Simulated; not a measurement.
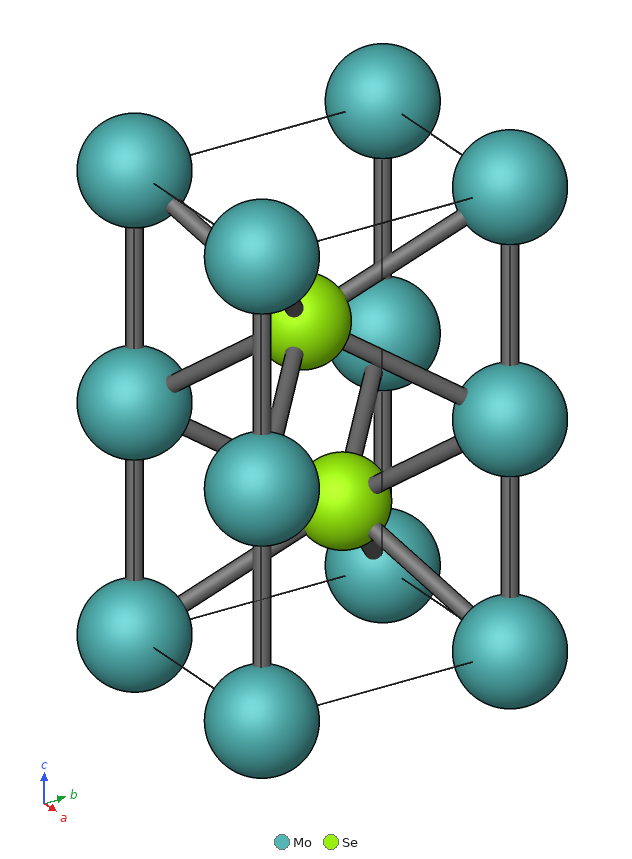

View slightly off an axis, drawn as a ball-and-stick model. The lines enclose the conventional unit cell; boundary atoms appear with their images.

MoSe, nickel arsenide (NiAs) type, space group P6_3/mmc (No. 194), a = 4.073 Å, b = 4.073 Å, c = 5.099 Å, α = 90.00°, β = 90.00°, γ = 120.00°. Its origin is a structure type filled with these elements by a generator (whether the compound takes this form wasn't checked). Earlier steps of the study, as a rule a relaxation of our own, may have changed the cell and positions, so they can lie some per cent off the listed ones. It was the input of a calculation with the program.

This one geometry was computed with an electronic-structure code (DFT, plane waves, PAW) at four levels of theory: PBEsol, r2SCAN, LDA and PBE with spin-orbit coupling.

Which level gives the highest pressure at this volume, and what does that say about its equilibrium volume?

Answer. Highest: PBE with spin-orbit coupling (0.1 GPa), which points to the largest equilibrium volume. Lowest, with the smallest volume: LDA (-8.7 GPa). Levels within 0.5 GPa of each other can't be told apart.

How does the band gap change with the level of theory?

Answer. All levels give a metal.

Collect the results in a table.

Answer.
| level | cutoff (eV) | k-mesh of the run's cell | gap (eV) | pressure (GPa) | absolute moment (μB/atom) |
| --- | --- | --- | --- | --- | --- |
| PBEsol | 420 | 10×10×6 | metal | -5.8 | 0.00 |
| r2SCAN | 500 | 10×10×6 | metal | -1.3 | 0.06 |
| LDA | 420 | 10×10×6 | metal | -8.7 | 0.00 |
| PBE with spin-orbit coupling | 420 | 10×10×6 | metal | 0.1 | 0.00 |

Gaps are taken on the k-mesh, the band path or extra points of each run.

Wall times with 4 atoms in the input: LDA single point, 7.2 s; PBEsol single point, 7.5 s; r2SCAN single point, 45 s; PBE single point with spin-orbit coupling, 2.4 min. They ran on 2 threads of Arm Neoverse V2. Launch command: `dft run input.yaml --threads 2 --pin off --max-ram 2662MiB --backend cpu --events-out ev --progress --plain --runs-dir out`. This isn't a like-for-like benchmark. The hosts were shared with other jobs. The program was a development build.
